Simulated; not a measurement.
C$_{2}$H$_{6}$ClNOW (SMILES C[N]=[W]([CH3])(=[O])[Cl])

The calculation's input:

```
crystal:
  periodic: [false, false, false]
  atoms:
    - {symbol: C, position_ang: [-2.086899, 0.533334, -0.620897]}
    - {symbol: C, position_ang: [1.617723, -1.287149, 0.222212]}
    - {symbol: Cl, position_ang: [1.007465, 1.382479, 2.704647]}
    - {symbol: N, position_ang: [-0.903894, 0.352092, 0.137406]}
    - {symbol: O, position_ang: [1.451685, 1.603805, -0.664179]}
    - {symbol: W, position_ang: [0.768884, 0.614807, 0.541817]}
    - {symbol: H, position_ang: [-2.471093, -0.444673, -0.957094]}
    - {symbol: H, position_ang: [-1.913532, 1.162021, -1.512327]}
    - {symbol: H, position_ang: [-2.872639, 1.003214, -0.005568]}
    - {symbol: H, position_ang: [1.449304, -1.658224, -0.799908]}
    - {symbol: H, position_ang: [2.705826, -1.229415, 0.399065]}
    - {symbol: H, position_ang: [1.169248, -2.006377, 0.928508]}
basis:
  gaussian: {orbitals: def2-SVPD}
hamiltonian: {xc: {name: PBE0}}
output: {forces: true, orbitals: {seedname: orbitals}}
```

Command:

```sh
dft run input.yaml --threads 2 --pin off --max-ram 6090MiB --events-out events.jsonl --progress --plain --runs-dir runs
```

Geometry: PBE0-D4/def2-SVP; core potentials replace the inner electrons of W.

Theory: isolated molecule in a Gaussian basis; Kohn-Sham density functional theory, functional PBE0.

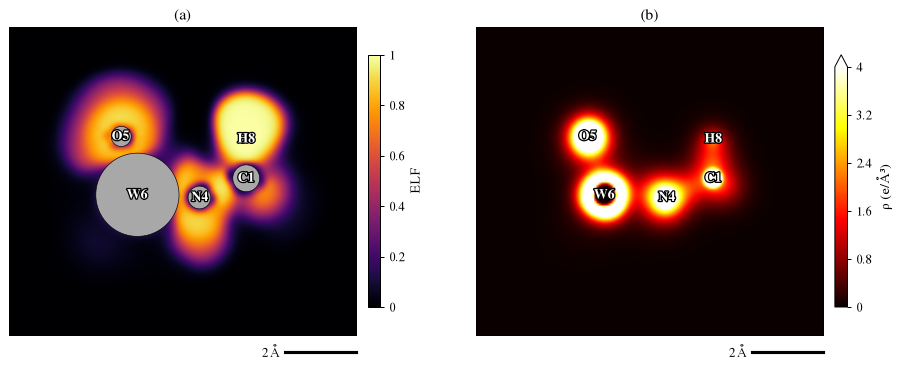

Figure 1. (a) ELF; (b) electron density on the plane of atoms C1, N4 and W6. Grey discs cover the atomic cores in the ELF map.

Q: Read the bonding off the picture.

A: Atoms in the plane: C, N, O, W and H. C–N (1.42 Å): ρ is about 2 e/Å³ halfway; the ELF peaks at about 0.95 between the atoms, as expected for a covalent bond. W–O (1.70 Å): the density is about 1.8 e/Å³ at the midpoint; the ELF peaks at about 0.80 in the valence shell of O, 0.5 Å from its nucleus, and drops to about 0.35 between the two atoms. W–N (1.74 Å): ρ at the midpoint is about 1.7 e/Å³; the ELF peaks at about 0.75 in the valence shell of N, 0.5 Å from its nucleus, and drops to about 0.35 between the two atoms. C–H (1.10 Å): ρ is about 1.9 e/Å³ halfway; the ELF climbs to about 1 towards the hydrogen, as it does in any bond to H; an ordinary covalent bond to hydrogen.

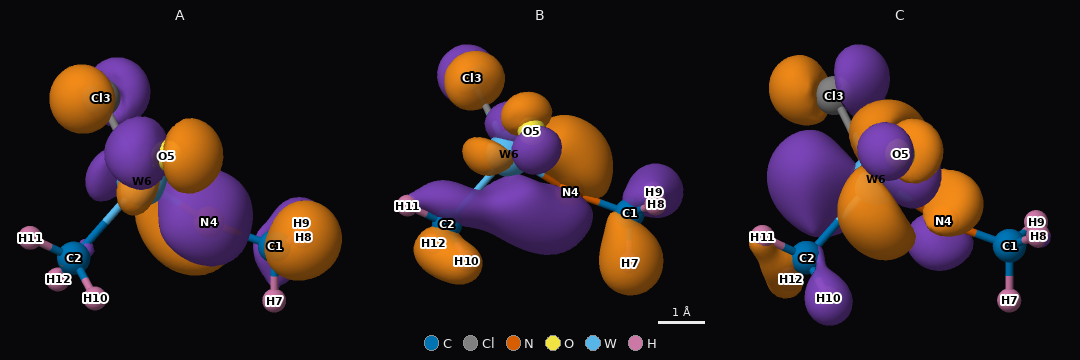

Figure 2. Three frontier orbitals at ±0.1 Å⁻³ᐟ² (orange and purple are the two phases), in no order.

Q: Which picture is the HOMO−1, the HOMO and the LUMO?

A: B is the HOMO−1 (−8.32 eV). It lies mainly on N4 (about 35 %), W6 (about 20 %), C1 (about 10 %), C2 (about 10 %) and Cl3 (about 5 %). A is the HOMO (−7.83 eV). It lies mainly on N4 (about 45 %), O5 (about 15 %), W6 (about 15 %), C1 (about 10 %) and Cl3 (about 10 %). C is the LUMO (−2.23 eV). By Hirshfeld shares it lies mainly on W6 (about 60 %), Cl3 (about 15 %), N4 (about 10 %), O5 (about 10 %) and C2 (about 5 %).

Q: What is the HOMO–LUMO gap?

A: 5.60 eV between the orbital energies.

Time and hardware: the run behind this (12 atoms in its input) took 13 s (wall time) on 2 threads of Intel Xeon Platinum 8259CL (Skylake/Cascade Lake). The host was shared, so the time is rough. The program was a development build.
